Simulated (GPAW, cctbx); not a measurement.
## SiC: deformation density and structure factors from DFT

Aim: compute the bonding part of the density of SiC, find which reflections carry it, and see how it biases an ordinary refinement.

The structure was built from the wurtzite structure type, with a starting volume within about 10 % of a database entry's, and then relaxed; it need not be the stable form. All numbers below are calculated.

### 1. Find the equilibrium geometry

The density hangs on the geometry, so cell and atoms are relaxed first, with the symmetry held. The cutoff is set higher than for the density because stress converges slowly with plane waves.

Settings: GPAW 26.7.0, PBE, 670 eV, 5×5×3 k-points (along the axes of the calculation cell), Fermi–Dirac width 0.05 eV, BFGS to 0.03 eV/Å.

```text
cell
1.0
     3.165692863    0.000000000    0.000000000
    -1.582846432    2.741570440    0.000000000
     0.000000000    0.000000000    5.111295353
Si C
2 2
Direct
0.333333333 0.666666667 0.000000000
0.666666667 0.333333333 0.500000000
0.333333333 0.666666667 0.377000000
0.666666667 0.333333333 0.877000000
```

```console
$ OMP_NUM_THREADS=1 mpirun -n 4 gpaw python run.py > gpaw.log
```

```text
BFGS:    0      -29.832377        0.816712
BFGS:    1      -29.851204        0.707010
BFGS:    2      -29.903794        0.108410
BFGS:    3      -29.904496        0.054285
BFGS:    4      -29.904771        0.052140
BFGS:    5      -29.904830        0.048194
BFGS:    6      -29.904922        0.032502
BFGS:    7      -29.904999        0.012894
cell  3.0986 3.0986 5.0817  90.00 90.00 120.00
volume 42.254 A^3, largest force 0.013 eV/A, largest stress 0.18 GPa
```

After 7 steps the volume has changed by -4.7 % and the energy by -0.073 eV; the largest stress left is 0.18 GPa. It took 23 s on 4 cores of Arm Neoverse N1 (shared host), peak memory 0.73 GiB.

Relaxed structure: P6_3mc (no. 186), a = 3.0986 Å, b = 3.0986 Å, c = 5.0817 Å, α = 90.00°, β = 90.00°, γ = 120.00°.

```
atom  mult.    x    y       z
 Si1      2  1/3  2/3  0.0006
  C1      2  1/3  2/3  0.3764
```

### 2. Density and charge transfer

X-rays see the whole electron density, so the PAW density is rebuilt with its core regions. Subtracting spherical free atoms from the same code cancels the cores and leaves the deformation density Δρ, the part due to bonding.

Settings: PBE, 550 eV, 7×7×4 k-points (along the axes of the calculation cell), Fermi–Dirac width 0.05 eV; primitive cell of 4 atoms.

```console
$ OMP_NUM_THREADS=1 mpirun -n 4 gpaw python run.py > gpaw.log
```

```text
|iter:   1|       0s |  -33.088109 | -0.14 |       |
|iter:   2|       0s |  -32.355628 | -2.06 | -0.57 |
|iter:   3|       1s |  -29.921074 | -0.65 | -0.61 |
...
|iter:   6|       2s |  -29.938971c| -5.14 | -2.68 |
|iter:   7|       3s |  -29.938980c| -6.48 | -3.27 |
|iter:   8|       4s |  -29.938980c| -8.03c| -4.14c|
```

```text
grid (36, 36, 56)  electrons 40.000  moved by bonding 1.312 e
deformation density beyond 0.5 A of the nuclei: max 0.292, min -0.162 e/A^3
atom        x       y       z   Voronoi charge  moment
Si1    0.3333  0.6667  0.0005      0.390       0.00
Si2    0.6667  0.3333  0.5005      0.390       0.00
C 3    0.3333  0.6667  0.3764     -0.390       0.00
C 4    0.6667  0.3333  0.8764     -0.390       0.00
mean inner potential of superposed free atoms 18.961 V
total magnetic moment 0.000 muB
```

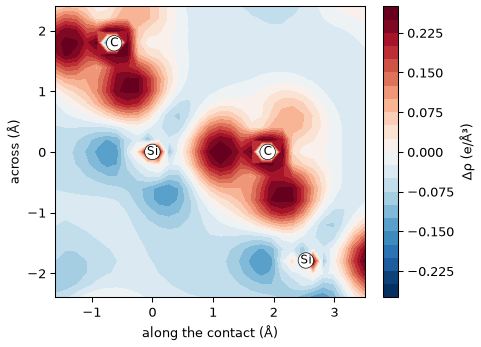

Deformation density in a plane through the shortest contact of the Si atom at the origin; red gains electrons, blue loses them.

C gains most (-0.39 e) and Si loses most (+0.39 e), as electronegativity suggests. Such charges fall far short of formal ones, since overlapping free atoms already put density on their neighbours. Along the shortest contact from the Si atom at the map's origin, Si–C at 1.90 Å, Δρ is +0.25 e/Å³ at the midpoint and highest, +0.29, 1.10 Å from Si (points within 0.5 Å of a nucleus left out): a bond charge, the mark of covalency, pulled towards C. At the midpoints of other shortest contacts it is +0.03 (Si–Si, 3.10 Å) and -0.05 (C–C, 3.10 Å) e/Å³. Point values carry grid noise of about 0.01 e/Å³. The run needed 8 iterations, 10 s.

### 3. Structure factors

The Fourier components of Δρ, added to those of the free atoms, give the static X-ray structure factors; the Mott–Bethe relation turns them into the Fourier components V of the potential that fast electrons feel.

```text
static structure factors of the conventional cell: F in electrons, V (Mott-Bethe) in volts
   h  k  l      d  |F| table  |F| free   |F| DFT   change   |V| free  |V| DFT  change %
   1  0  0  2.6835    13.694    13.717    14.228    0.511     4.908    4.509     -8.1
   0  0  2  2.5409    20.836    20.874    21.290    0.416     6.859    6.514     -5.0
   1  0  1  2.3729    12.904    12.924    12.718   -0.206     3.416    3.474      1.7
   1  0  2  1.8450     9.034     9.035     9.099    0.063     2.346    2.316     -1.3
   1  1  0  1.5493    20.632    20.624    20.596   -0.028     5.045    5.052      0.1
   1  0  3  1.4324    16.201    16.185    16.095   -0.090     3.612    3.633      0.6
   2  0  0  1.3417     9.532     9.522     9.200   -0.321     2.046    2.109      3.1
   1  1  2  1.3228    15.429    15.398    15.258   -0.140     2.935    2.968      1.1
   2  0  1  1.2973    10.541    10.501    10.663    0.162     1.503    1.470     -2.2
   0  0  4  1.2704    10.589    10.533    10.672    0.139     0.958    0.937     -2.2
   2  0  2  1.1865     7.262     7.245     7.070   -0.175     1.249    1.282      2.6
   1  0  4  1.1482     5.029     5.001     5.037    0.036     0.429    0.424     -1.2
   2  0  3  1.0518    13.474    13.450    13.515    0.065     2.275    2.267     -0.3
   2  1  0  1.0143     8.003     7.989     8.083    0.094     1.340    1.330     -0.8
```

The largest X-ray change is +0.51 e on 100, 3.7 % of |F|. For electrons V goes as (Z − F)/g², so a change of F counts against Z − F, which is small at low angle and wherever the atoms' terms cancel: |V| of 100 moves by -8.1 % (4.91 to 4.51 V) against +3.7 % in |F|. The last three rows change by 0.09 e or less, against 0.51 e at the top: the effect is concentrated at low angle. The tabulated Hartree–Fock atoms differ from the free DFT atoms by up to 0.06 e, so the choice of reference atom matters too.

### 4. How cheap can the run be?

Cutoff and k-mesh: one is changed at a time, to find what the result needs.

```csv
run,ΔF 100 (e),ΔF 002 (e),ΔF 200 (e),q(C) (e),moved (e),time
550 eV 7×7×4,+0.511,+0.416,-0.321,-0.390,1.312,10 s
250 eV 7×7×4,+0.481,+0.396,-0.362,-0.367,1.252,5.7 s
350 eV 7×7×4,+0.507,+0.413,-0.328,-0.385,1.307,6.7 s
750 eV 7×7×4,+0.511,+0.415,-0.321,-0.390,1.310,10 s
550 eV 3×3×2,+0.537,+0.426,-0.350,-0.402,1.362,6.5 s
550 eV 5×5×3,+0.514,+0.418,-0.324,-0.391,1.319,7.4 s
```

Within 0.01 e of the base on all three: 350 eV 7×7×4, 550 eV 5×5×3 and 750 eV 7×7×4. The largest error, 0.041 e, comes with 250 eV 7×7×4. Times are from shared hosts.

### 5. What a spherical-atom refinement makes of it

Routine crystallography fits spherical atoms. To see the bias, intensities are simulated from tabulated atoms plus the DFT change ΔF, so that bonding alone can misfit (1774 reflections of the full sphere, merged to the counts below, to 0.45 Å, 0.5 % proportional noise plus counting noise, assumed isotropic U as listed, Δρ smeared by the mean U) and refined with cctbx over different ranges.

| range | data | R1 | GooF | U Si1 (true 0.0069) | U C1 (true 0.0085) | largest shift (Å) | Δρ max, min (e/Å³) |
| --- | --- | --- | --- | --- | --- | --- | --- |
| all data | 216 | 0.0064 | 2.58 | 0.0069 | 0.0086 | 0.0003 | 0.17, -0.10 |
| low resolution, d > 0.84 | 43 | 0.0098 | 5.68 | 0.0068 | 0.0087 | 0.0005 | 0.17, -0.08 |
| high order, d < 0.75 | 164 | 0.0039 | 0.94 | 0.0069 | 0.0086 | 0.0003 | 0.04, -0.05 |
| occupancies free, d > 0.7 | 69 | 0.0084 | 4.26 | 0.0068 | 0.0099 | 0.0003 | 0.18, -0.08 |

With all data GooF is 2.58, so the misfit of spherical atoms stands above the noise; the top residual peak lies 0.94 Å from C and 1.08 Å from Si, between them. No U is off by more than 3 s.u. at low resolution. With Si1 held at 1 and the scale free, the other occupancies refine to C1 1.037(0.014), within three s.u. of full.

### 6. Answer

Bonding moves 1.31 e in the primitive cell of SiC and changes the structure factors of the conventional cell in the table above by at most 0.51 e (100, 3.7 %). The shortest bond, Si–C, has Δρ = +0.25 e/Å³ at its midpoint, a covalent bond charge. Within 0.01 e of the base on all three: 350 eV 7×7×4, 550 eV 5×5×3 and 750 eV 7×7×4. The largest error, 0.041 e, comes with 250 eV 7×7×4. With all data GooF is 2.58, so the misfit of spherical atoms stands above the noise. Limits: static density, frozen cores, no spin–orbit coupling.

[Outputs are excerpts: Python notices, other lines and further rows are left out; steps that failed or that the build refused (PBEsol, TPSS) are not shown.]

[Logs are printed without paths, hosts, clocks, repeated set-up lines and the standing remarks that a program may print on its own settings, such as how far it seeks lower states.]
